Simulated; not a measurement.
**Molecular dynamics of Si16B (part 2 of 2)**

Continued. System: Si16B (defect cell, 17 atoms in the cell). Method: DFT PBE-D3(BJ), scalar-relativistic, plane waves, PAW, PAW set soft_1, spin-polarised; cutoff 420 eV, 2×2×2 k-mesh, Fermi–Dirac smearing of 0.02 eV, collinear spins. It belongs to a series of runs on one base structure; here: dynamics from the start.

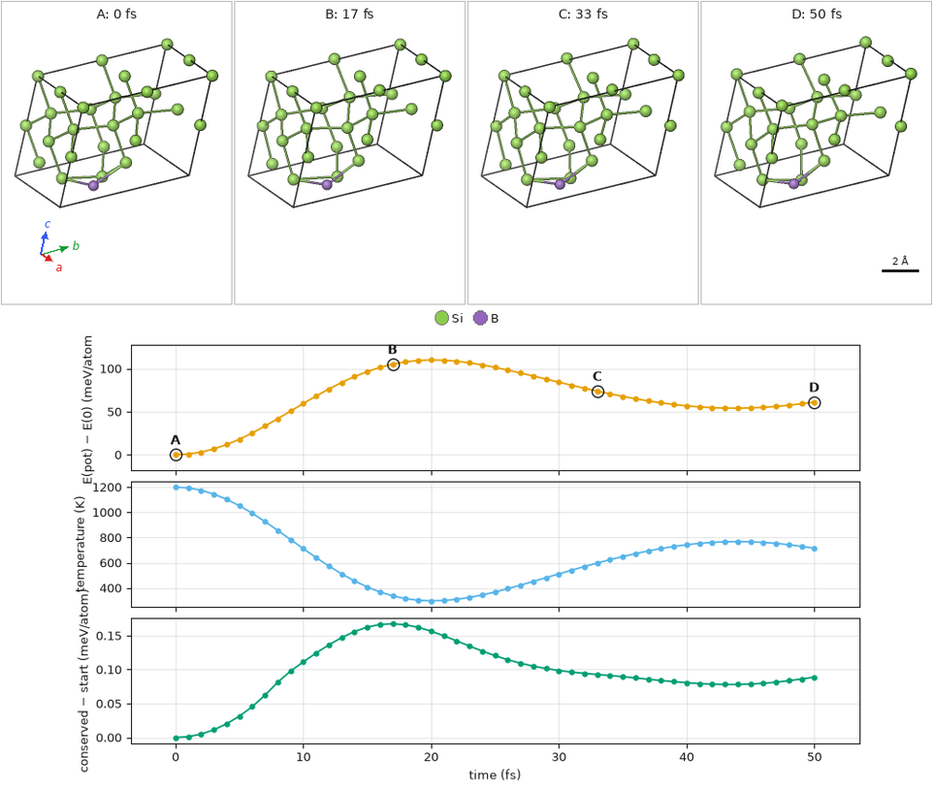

Frames of the molecular dynamics (ball-and-stick, reduced simulation cell, seen slightly off an axis) above the curves, on which the letters mark them. The trajectory kept here has 51 frames over 50 fs. The temperature starts at 1200 K, ranges from 298 to 1200 K and averages 642 K over the second half. The potential energy ends 61.1 meV/atom above its first value. The conserved quantity stays within 0.17 meV/atom. With the common drift removed, the root-mean-square displacement is 0.21 Å, and B17 has moved furthest (0.37 Å).

```
SCF converged after 6 iterations
Magnetization: -0.0000 μB (33.5000 up, 33.5000 down)
Absolute magnetization: 0.0001 μB (∫|ρ↑−ρ↓|, with the PAW one-centre terms)
Spin contamination: 0.0000 ħ² per cell (⟨S²⟩ above its minimum at these occupations)
Per-site moments (μB) at R_I (Å): [(-1.5771706375630476e-7, 0.9189867634054862), (-9.585273192254333e-7, 0.9189867634054862), (-9.227061497848368e-8, 0.9498385531169129), (-1.5941606517853602e-7, 0.9376322306250701), (-1.2718919205320785e-6, 0.9099869987100749), (-3.111927917196069e-6, 0.9711067033672544), (1.1366014090841376e-7, 0.9376322306250701), (-3.848702602067368e-8, 0.9508977159979859), (-2.81866025747947e-6, 0.9526567314637356), (-1.1708146421311426e-6, 0.8381636974523897), (-1.2160999212237224e-8, 0.9274621640121755), (2.1356044783307006e-8, 0.9274621640121755), (-2.227071245169286e-7, 0.8427757357554904), (-6.0041630358282e-7, 0.881100834605245), (-3.352247404308602e-7, 0.9495100294022389), (-1.3012174023441112e-7, 0.9428425493159204), (-7.149085438703644e-6, 0.8381636974523897)]
Free energy (F): -10328.401906 eV
Harris-Foulkes:  -10328.401906 eV  (|F-HF|=8.32e-9)
Internal energy: -10328.395301 eV  (E = F + TS)
E sigma→0 (E₀):  -10328.398603 eV
Entropy (-TS):   -0.006605 eV (-0.389 meV/atom)
Fermi energy:    6.762263 eV
--- Per-component energies (eV) ---
  E_band       = 93.749457
  E_kinetic    = 702.047588
  E_local      = -444.979662  (includes V_loc(G=0)·N_el)
  E_nonlocal   = 372.915663
  E_hartree    = 146.883797
  E_xc         = -935.557023
  E_vxc        = -801.995604  (∫ρ·V_xc dr)
  E_paw        = -8263.196716  (= ΣΔE_a)
  E_vpaw       = -28.006991  (= ΣTr[D̂ρ^β])
  E_aug_tail   = 0.000599  (compensation charges beyond the density's cutoff)
  E_ewald      = -1901.162678
  E_disp       = -5.346868  (pairwise vdW)
  E_smearing   = -0.006605  (= −TS)
  E_closure    = -0.000000  (closes the sum)
  Σ components = -10328.401906   (vs F -10328.401906, Δ=0.00e0)
--- Forces (eV/Å), atoms counted from 1 ---
  atom   1  Si    -1.10507153    -0.92009667    -0.63927172
  atom   2  Si     0.53532111     1.04727587     0.40056243
  atom   3  Si     0.24188482     0.69444795     0.80664846
  atom   4  Si    -1.21179449     0.67337071     0.15378996
  atom   5  Si     0.16155728     0.02368990     0.63220111
  atom   6  Si    -0.65898908    -0.16460241     0.35953991
  atom   7  Si     0.35561550    -1.26567007    -0.07411381
  atom   8  Si     0.16872526     0.36797575    -0.59704434
  atom   9  Si     0.42002806    -0.26631343    -0.10132401
  atom  10  Si    -0.47811462     0.25080506    -0.25592395
  atom  11  Si     0.74021636    -1.18444932    -1.84995051
  atom  12  Si     0.06218493     0.23785189     0.41730874
  atom  13  Si     0.92428039    -0.41365946    -0.53119455
  atom  14  Si     0.00287958     1.03506009    -0.53849538
  atom  15  Si     0.15235029    -0.82969472     0.83052972
  atom  16  Si    -0.85577121     0.38604654     0.02887361
  atom  17  B      0.54471591     0.32794439     0.95782335
  max |Σ_I F_I| component: 4.10e-5 eV/Å
--- MD trajectory: 50 steps, t = 0.0 → 50.0 fs ---
  final state: T = 715.0 K   F+E_penalty+E_count = -10328.40190590 eV   E_kin = 1.478822 eV
  conserved energy: peak-to-peak 2.848e-3 eV (1.675e-4 eV/atom) over 50.0 fs
```

**Trajectory as extended XYZ (Å, eV, eV/Å), 6 of the 51 frames kept, from step=0 to step=50**
```
17
Lattice="0.0000 5.4300 5.4300 5.4300 0.0000 5.4300 5.4300 5.4300 0.0000" Properties=species:S:1:pos:R:3:forces:R:3 step=0 time_fs=0.0 energy=-10329.44107 temperature=1200.0
Si   -0.0084   -0.0344    0.0318    0.0240  -0.0088   0.0121
Si    1.3924    1.3655    1.3224    0.0051  -0.0215  -0.0048
Si    2.7252    2.7272   -0.0101    0.0051   0.0002  -0.0050
Si    4.0612    4.0645    1.3681   -0.0028  -0.0039   0.0062
Si    2.6830   -0.0345    2.7235   -0.0118  -0.0088  -0.0234
Si    4.0987    1.3832    4.0463   -0.0003  -0.0027   0.0001
Si    5.4525    2.7385    2.6925   -0.0160  -0.0175   0.0159
Si    6.7769    4.0643    4.0840   -0.0062  -0.0040   0.0028
Si   -0.0240    2.6902    2.7390    0.0059   0.0032  -0.0061
Si    1.3913    4.1040    4.0662    0.0054   0.0085   0.0287
Si    2.7232    5.4407    2.7060    0.0029   0.0050   0.0002
Si    4.0515    6.7673    4.0936    0.0184   0.0169  -0.0185
Si    2.6839    2.7085    5.4609   -0.0124   0.0306   0.0126
Si    4.0789    4.1041    6.7535   -0.0283   0.0085  -0.0052
Si    5.4392    5.4408    5.4219   -0.0002   0.0051  -0.0029
Si    6.7789    6.7795    6.7963   -0.0041  -0.0024   0.0042
B     2.0168    4.7485    6.1294    0.0151  -0.0083  -0.0167
17
Lattice="0.0000 5.4300 5.4300 5.4300 0.0000 5.4300 5.4300 5.4300 0.0000" Properties=species:S:1:pos:R:3:forces:R:3 step=10 time_fs=10.0 energy=-10328.42928 temperature=711.9
Si   -0.0198   -0.0743    0.0222    0.3935   1.0218   0.1371
Si    1.3517    1.4392    1.3676    0.1262  -1.1660  -0.3319
Si    2.7936    2.6973    0.1039   -1.0242   0.0703  -1.5043
Si    3.9576    4.1629    1.3453    2.2740  -1.6033  -0.4106
Si    2.7099   -0.1127    2.6414   -0.1520   0.6568   0.3341
Si    4.0881    1.4384    4.0710    0.4752  -0.6405  -0.9445
Si    5.4551    2.7410    2.6180   -0.2181   1.0677   1.1949
Si    6.8106    4.1417    4.1333   -0.3371  -1.0106  -0.1140
Si   -0.0194    2.7373    2.7090   -0.2894  -0.2785   0.1934
Si    1.3179    4.1072    4.0251    1.0190  -0.2024   0.5928
Si    2.7592    5.3609    2.6704   -1.3388   1.7562   1.8874
Si    4.0809    6.7960    4.0758   -0.2645  -0.3147   0.1354
Si    2.7292    2.6472    5.5010   -1.2730   0.3308  -0.3674
Si    4.1291    4.0533    6.6630   -0.7560  -0.3670   1.0725
Si    5.3811    5.4544    5.5228    1.0612   0.5793  -1.7084
Si    6.7661    6.7410    6.8369    0.4834   0.0782  -0.0912
B     2.0522    4.6933    6.1016   -0.1794   0.0219  -0.0753
17
Lattice="0.0000 5.4300 5.4300 5.4300 0.0000 5.4300 5.4300 5.4300 0.0000" Properties=species:S:1:pos:R:3:forces:R:3 step=20 time_fs=20.0 energy=-10327.57012 temperature=297.7
Si   -0.0185   -0.0810    0.0167    0.5352   1.4464   0.0910
Si    1.3159    1.4747    1.4016    0.3670  -1.6386  -0.5848
Si    2.8289    2.6694    0.1690   -1.3411  -0.0944  -2.0099
Si    3.9261    4.2110    1.3101    2.5756  -1.6204  -0.2449
Si    2.7310   -0.1697    2.5709   -0.4735   0.8664   0.6732
Si    4.0929    1.4728    4.0651    0.6464  -0.8512  -1.2279
Si    5.4509    2.7773    2.5818   -0.1136   1.1027   1.5159
Si    6.8340    4.1867    4.1782   -0.2655  -1.1323  -0.4124
Si   -0.0246    2.7752    2.6861   -0.4796  -0.4893   0.5037
Si    1.2775    4.1043    4.0036    1.3011  -0.1206   0.9190
Si    2.7535    5.3366    2.6950   -1.2497   1.9130   2.1853
Si    4.1016    6.8146    4.0628   -0.4654  -0.3646   0.2776
Si    2.7332    2.5963    5.5290   -1.6438   0.2637  -0.5612
Si    4.1555    3.9920    6.6061   -0.8113  -0.0737   1.1235
Si    5.3565    5.4860    5.5690    1.2252   0.4989  -2.1290
Si    6.7682    6.7058    6.8752    0.3714   0.4393   0.0360
B     2.0732    4.6384    6.0667   -0.1785  -0.1454  -0.1550
17
Lattice="0.0000 5.4300 5.4300 5.4300 0.0000 5.4300 5.4300 5.4300 0.0000" Properties=species:S:1:pos:R:3:forces:R:3 step=30 time_fs=30.0 energy=-10328.00914 temperature=511.7
Si    0.0006   -0.0395    0.0138    0.4390   1.3277  -0.1343
Si    1.2923    1.4560    1.4166    0.5559  -1.3735  -0.4858
Si    2.8193    2.6397    0.1676   -1.2304   0.2694  -1.6475
Si    3.9770    4.2064    1.2705    0.8749  -0.6731   1.1063
Si    2.7362   -0.1978    2.5227   -0.6869   0.7769   0.8170
Si    4.1181    1.4792    4.0191    0.2218  -0.6514  -0.7896
Si    5.4442    2.8496    2.5957    0.4017   0.5138   1.1277
Si    6.8486    4.1937    4.2091   -0.1102  -0.9958  -0.6591
Si   -0.0448    2.7963    2.6801   -0.2006  -0.7049   0.6652
Si    1.2797    4.0965    4.0134    0.9097  -0.2636   1.0960
Si    2.7098    5.3735    2.7878    0.3960   0.5642   0.2858
Si    4.1068    6.8214    4.0590   -0.5058  -0.1484   0.3624
Si    2.6836    2.5542    5.5371   -1.0877   0.1392  -0.8795
Si    4.1554    3.9303    6.5849   -0.3879   0.9310   0.2187
Si    5.3721    5.5320    5.5456    0.7601  -0.4532  -1.3268
Si    6.7811    6.6861    6.9150   -0.3533   0.8875   0.2532
B     2.0797    4.5715    6.0196    0.0037  -0.1455  -0.0096
17
Lattice="0.0000 5.4300 5.4300 5.4300 0.0000 5.4300 5.4300 5.4300 0.0000" Properties=species:S:1:pos:R:3:forces:R:3 step=40 time_fs=40.0 energy=-10328.47618 temperature=742.9
Si    0.0331    0.0458    0.0064   -0.2592   0.4636  -0.3440
Si    1.2875    1.3917    1.4161    0.6365  -0.4260  -0.0091
Si    2.7686    2.6201    0.1114   -0.6554   0.8572  -0.6004
Si    4.0593    4.1773    1.2643   -0.5654  -0.0449   1.0644
Si    2.7191   -0.1996    2.5020   -0.4595   0.5213   0.7785
Si    4.1507    1.4632    3.9463   -0.3543  -0.4249  -0.1601
Si    5.4510    2.9395    2.6485    0.8071  -0.3061   0.6683
Si    6.8591    4.1669    4.2175   -0.0093  -0.5864  -0.8342
Si   -0.0718    2.7940    2.6958    0.1993  -0.6527   0.4421
Si    1.3126    4.0798    4.0593    0.2420  -0.3369   0.6772
Si    2.6765    5.4313    2.8927    1.1320  -0.4500  -1.1732
Si    4.0953    6.8233    4.0674   -0.3115   0.1256   0.3617
Si    2.5978    2.5168    5.5157    0.0041   0.0249  -0.9848
Si    4.1411    3.8986    6.5718   -0.2339   1.3890  -0.4861
Si    5.4148    5.5638    5.4775    0.4905  -1.0591  -0.1265
Si    6.7822    6.6954    6.9630   -0.9948   0.8566   0.2550
B     2.0878    4.4930    5.9741    0.3316   0.0487   0.4711
17
Lattice="0.0000 5.4300 5.4300 5.4300 0.0000 5.4300 5.4300 5.4300 0.0000" Properties=species:S:1:pos:R:3:forces:R:3 step=50 time_fs=50.0 energy=-10328.40191 temperature=715.0
Si    0.0563    0.1457   -0.0133   -1.1051  -0.9201  -0.6393
Si    1.3042    1.3144    1.4151    0.5353   1.0473   0.4006
Si    2.6961    2.6275    0.0354    0.2419   0.6944   0.8066
Si    4.1250    4.1469    1.2921   -1.2118   0.6734   0.1538
Si    2.6872   -0.1843    2.5077    0.1616   0.0237   0.6322
Si    4.1722    1.4326    3.8673   -0.6590  -0.1646   0.3595
Si    5.4831    3.0188    2.7237    0.3556  -1.2657  -0.0741
Si    6.8696    4.1215    4.1985    0.1687   0.3680  -0.5970
Si   -0.0925    2.7700    2.7258    0.4200  -0.2663  -0.1013
Si    1.3538    4.0534    4.1270   -0.4781   0.2508  -0.2559
Si    2.6787    5.4745    2.9598    0.7402  -1.1844  -1.8500
Si    4.0737    6.8292    4.0886    0.0622   0.2379   0.4173
Si    2.5111    2.4790    5.4619    0.9243  -0.4137  -0.5312
Si    4.1189    3.9122    6.5439    0.0029   1.0351  -0.5385
Si    5.4743    5.5617    5.4040    0.1524  -0.8297   0.8305
Si    6.7514    6.7330    7.0195   -0.8558   0.3860   0.0289
B     2.1246    4.4195    5.9711    0.5447   0.3279   0.9578
```

This output came from the following input.

**Input**
```yaml
accuracy: low
crystal:
  lattice:
    - [0.0, 5.43, 5.43]
    - [5.43, 0.0, 5.43]
    - [5.43, 5.43, 0.0]
  atoms:
    - { symbol: Si, position: [0.00053319, 0.00532719, -0.00686968] }
    - { symbol: Si, position: [0.11929138, 0.12425002, 0.13218103] }
    - { symbol: Si, position: [-0.00074294, -0.00110816, 0.50299238] }
    - { symbol: Si, position: [0.12627627, 0.12568119, 0.6222446] }
    - { symbol: Si, position: [0.00056349, 0.50100813, -0.00690978] }
    - { symbol: Si, position: [0.12254104, 0.62263281, 0.13218869] }
    - { symbol: Si, position: [-0.00197559, 0.49783842, 0.50631226] }
    - { symbol: Si, position: [0.12628319, 0.62583489, 0.62221418] }
    - { symbol: Si, position: [0.50213493, 0.00227957, -0.00670575] }
    - { symbol: Si, position: [0.6242107, 0.12462275, 0.13159724] }
    - { symbol: Si, position: [0.49940139, -0.00106737, 0.50257243] }
    - { symbol: Si, position: [0.6270194, 0.126866, 0.61925866] }
    - { symbol: Si, position: [0.50511529, 0.50058401, -0.00631483] }
    - { symbol: Si, position: [0.62418982, 0.61954793, 0.13163278] }
    - { symbol: Si, position: [0.4994005, 0.49910348, 0.50259738] }
    - { symbol: Si, position: [0.62586506, 0.6257542, 0.62265654] }
    - { symbol: B, position: [0.81594299, 0.31285853, 0.05855107], spin: 0.09 }
magnetization:
  spin_polarized: true
basis:
  ecutwfc: 420.0
kpoints:
  mp_grid: { grid: [2, 2, 2] }
hamiltonian:
  xc: pbe
  dispersion: d3bj
  pseudopotentials: { kind: paw, paw: { folder: soft_1 } }
scf:
  occupations: { method: fermi_dirac, width: 0.02 }
  lower_state_search: "off"
md:
  timestep: 1
  n_steps: 50
  ensemble: nvt_nose_hoover
  temperature: 1200.0
  initial_velocities: maxwell_boltzmann
  seed: 365694
  nose_hoover: { tau: 200.0, chain_length: 1 }
```

Launched with:
```bash
dft run input.yaml --threads 1 --pin off --max-ram 3072MiB --backend cpu --events-out ev --progress --plain --runs-dir out
```

**Results in brief**

- outcome: finished
- mean temperature over the second half: 642 K
- trajectory: 50 steps, 50 fs
- ensemble: nvt_nose_hoover
- temperature in the input: 1200.0 K
- time step: 1 fs
- electrons treated: 67
- potential energy (free energy of the electrons) (last step): −10328.4019 eV
- Fermi energy (last step): 6.762 eV
- net moment of the cell (last step): 0.00 μB
- integrated absolute moment (last step): 0.00 μB
- largest force (length of the vector) (last step): 2.318 eV/Å
- hardware: 1 thread of Arm Neoverse V1, 24 GiB of memory available, shared host
- wall time: 20 min
- peak memory: 0.63 GiB

**Remarks**

Notes on the run: starting moments were lost or changed. The input asks for low accuracy. The k-point mesh may be coarse for a cell of this size, so the results may not be converged. So short a trajectory is not equilibrated. The mean temperature stays far from the 1200 K of the thermostat over the second half: the run isn't equilibrated.
